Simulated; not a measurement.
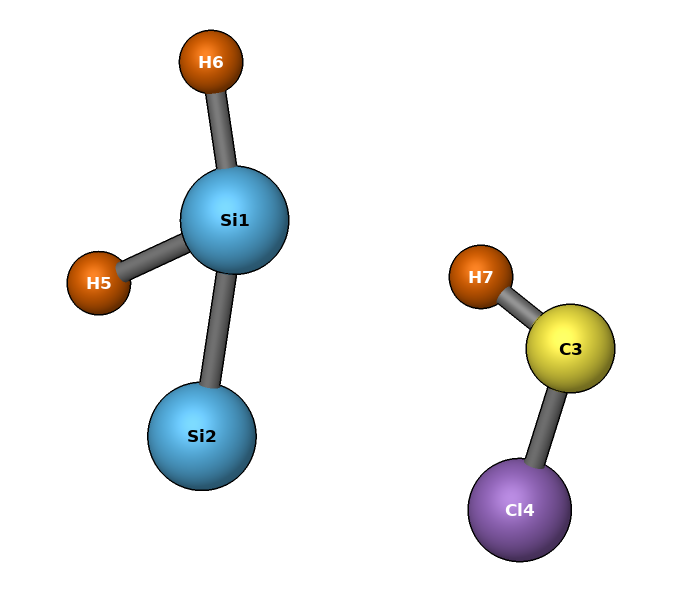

The questions are on Mulliken charges. The geometry was computed by an optimisation with PBE0-D4/def2-TZVP. No frequency run is at hand to confirm it as a minimum. Level of theory: RKS PBE0-D4/def2-TZVP.

List the Mulliken charges.

```tsv
atom	value (e)
Si1	−0.10
Si2	−0.07
C3	−0.14
Cl4	0.08
H5	0.08
H6	0.04
H7	0.11
```

Mulliken values depend strongly on the basis set and can even reverse the polarity of a bond.

Timing: the PBE0-D4/def2-TZVP run behind this (7 atoms in its input) took 56 s of wall time on 2 threads of Arm Neoverse V2. The host was shared with other jobs. The program was a development build.
